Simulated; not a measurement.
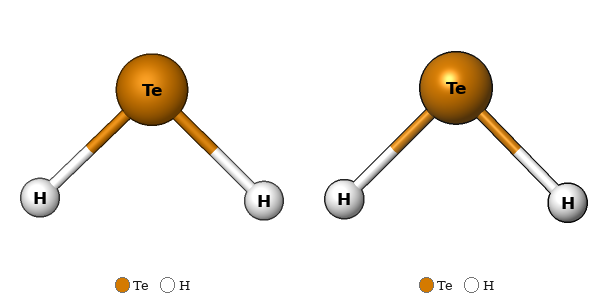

Two views of one molecule.

The computed structure is the end point of a PBE0-D4/def2-TZVP optimisation. No frequency run is at hand to confirm it as a minimum.

Description:

The molecule is H2Te. This geometry has C2v symmetry. Coordination: 1 Te bent.

Run time: the PBE0-D4/def2-TZVP relaxation behind this (3 atoms in its input) took 1.2 s on 4 threads of Arm Neoverse V1. The host was shared with other jobs. The program was a development build.
